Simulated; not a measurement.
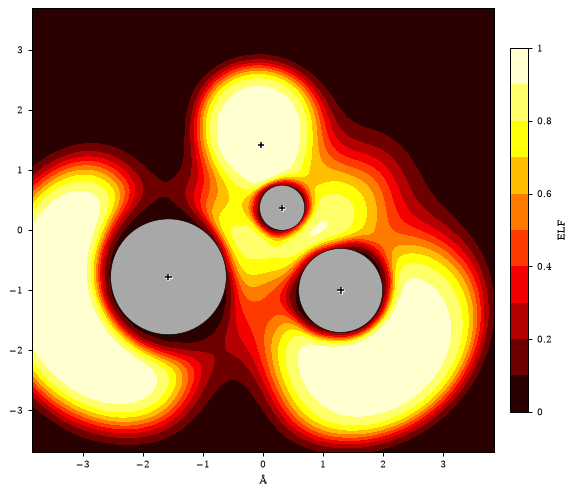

The ELF on a plane through atoms (crosses mark nuclei in the plane; grey discs cover the cores).

All numbers below come from isolated molecule in a Gaussian basis; Kohn-Sham density functional theory, functional PBE0.

Candidates:
A. CH5AlBCaCl
B. CHMgSi (doublet)
C. CH4BSi (doublet)

### Which candidate gave the map?

Candidate B: CHMgSi on the molecular plane, which holds C, Mg, Si and H. C–Si (1.69 Å): the ELF peaks at about 0.90 between the atoms: a covalent bond. C–Mg (2.21 Å): the ELF peaks at about 0.80 in the valence shell of C, 0.9 Å from its nucleus, and is about 0.55 at the midpoint.

Timing: 3 timed runs behind this (inputs of 4 to 10 atoms) took 6.3 to 14 s of wall time each, on 1 to 2 threads of Arm Neoverse V1 or Arm Neoverse V2. The hosts were shared with other jobs. The program was a development build.
